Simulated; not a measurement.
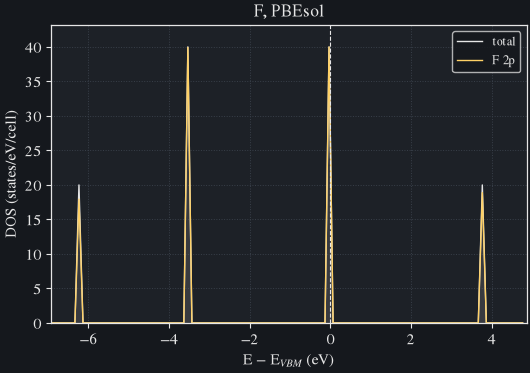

Density of states. Energies are counted from the top of the valence band. The partial curves are projected on Löwdin-orthogonalised atomic shells.

Calculation on F (molecule), 2 atoms in the cell, molecule type; a = 12.00 Å, b = 12.20 Å, c = 12.40 Å, α = 90.00°, β = 90.00°, γ = 90.00°.

DFT PBEsol, scalar-relativistic, plane waves, PAW, no spin polarisation, one k point, Γ.

> Metal or insulator, going by the density of states?

There is a gap; over the k points computed it is 3.74 eV.

> Which states form the band edges?

By projected weight, the top eV of the valence band is F 2p almost alone; the bottom eV of the conduction band is F 2p almost alone.

The PBEsol single point behind this (2 atoms in its input) took 5.1 s (wall time) on 4 threads (processor not recorded). The program was a development build.
